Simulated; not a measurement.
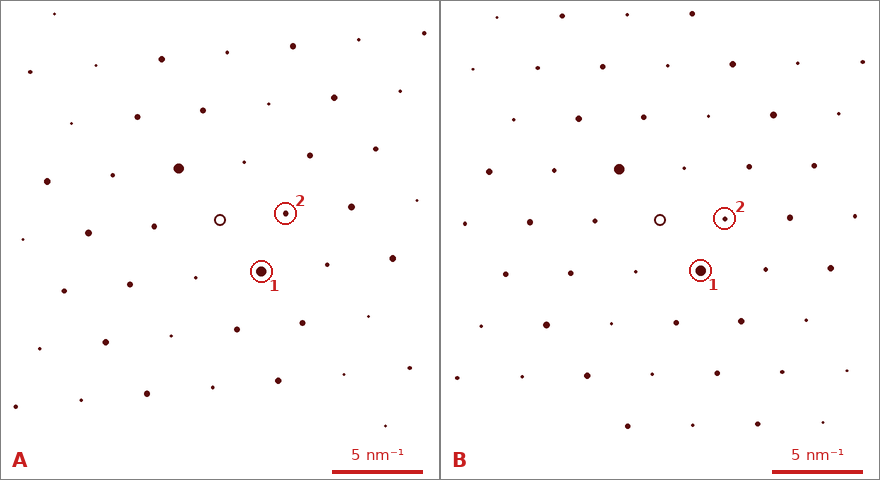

Kinematic electron diffraction patterns (300 kV, B = 0.5 Å², same scale) along [111] of the run's own cell, for the start and the end of one relaxation of ReSb2 with the program, DFT PBE, scalar-relativistic, plane waves, PAW. k mesh 12×12×6. The start is a generated model structure, and the relaxation ends in the nearest stationary point of its symmetry, not necessarily the ground state. Spot 1 is -1 0 1 and spot 2 is 0 -1 1 in both.

Start structure:

```yaml
crystal:
  lattice:
    - [3.60338, 0.00000, 0.00000]
    - [-1.80169, 3.12062, 0.00000]
    - [0.00000, 0.00000, 5.81300]
  atoms:
    - { symbol: Re, position: [0.00000, 0.00000, 0.00000] }
    - { symbol: Sb, position: [0.33333, 0.66667, 0.25200] }
    - { symbol: Sb, position: [0.66667, 0.33333, 0.74800] }
```

Question: Which pattern belongs to the start structure, and which to the relaxed one?

Answer: B is the start: its cell gives d(1) = 2.749 Å, d(2) = 2.749 Å and an angle of 52.3°. A is the relaxed structure, with d(1) = 2.707 Å (-1.5 %), d(2) = 2.707 Å (-1.5 %) and 56.9°.

Question: Name reflections whose intensity changes strongly on relaxation.

Answer: 0 2 -2 goes from 14 to 24 % of the strongest spot; 1 -3 2 goes from 8.4 to 4.7 % of the strongest spot.

Question: What did the relaxation do to the structure and the energy?

Answer: The volume changed by +26.6 % to 27.58 Å³ an atom; with the mean shift removed, the atoms moved by up to 0.23 Å relative to the cell; the space group stayed P-3m1 (No. 164); the free energy fell by 450 meV an atom. Relaxed cell: a = 3.283 Å, b = 3.283 Å, c = 8.862 Å, α = 90.00°, β = 90.00°, γ = 120.00°.

The PBE cell relaxation behind this (3 atoms in its input) needed 2.6 min of wall time on 2 threads of Arm Neoverse V2, with a peak memory of 0.48 GiB. The command was `dft run input.yaml --threads 2 --pin off --max-ram 2662MiB --backend cpu --events-out ev --progress --plain --runs-dir out`. The host was shared, and the program was a development build.
